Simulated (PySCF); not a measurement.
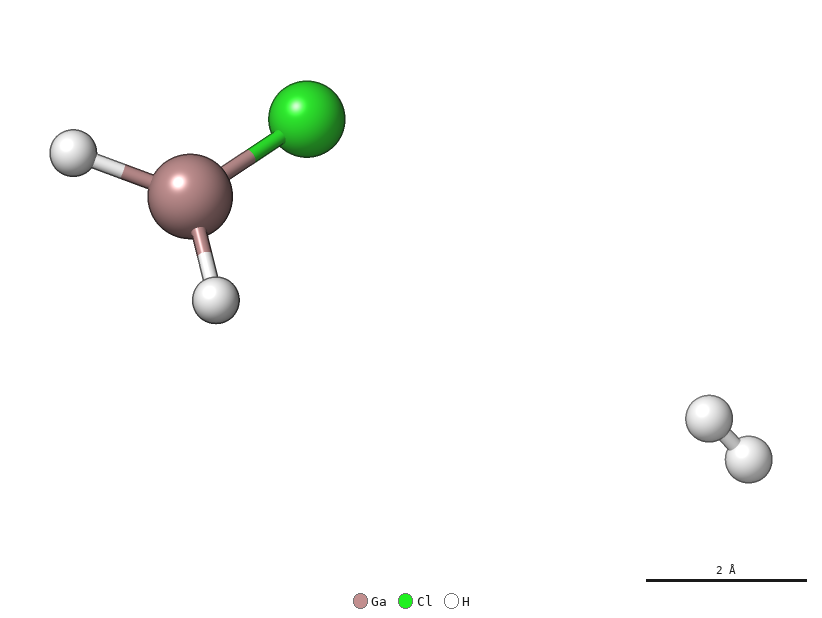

Source: calculation with PySCF.

Ball-and-stick drawing of a structure. Every bond is drawn as one stick, whatever its order.

Geometry: start.

Description:

The species is ClGaH₄. Judged by distances it falls into 2 fragments: ClGaH2, H2. Coordination: 1 Ga trigonal planar.

Run time: the PBE0-D4/def2-SVP run behind this (6 atoms in its input) took 23 s of wall time on 4 threads of Intel Xeon at 2.6 GHz. The host was shared with other jobs.
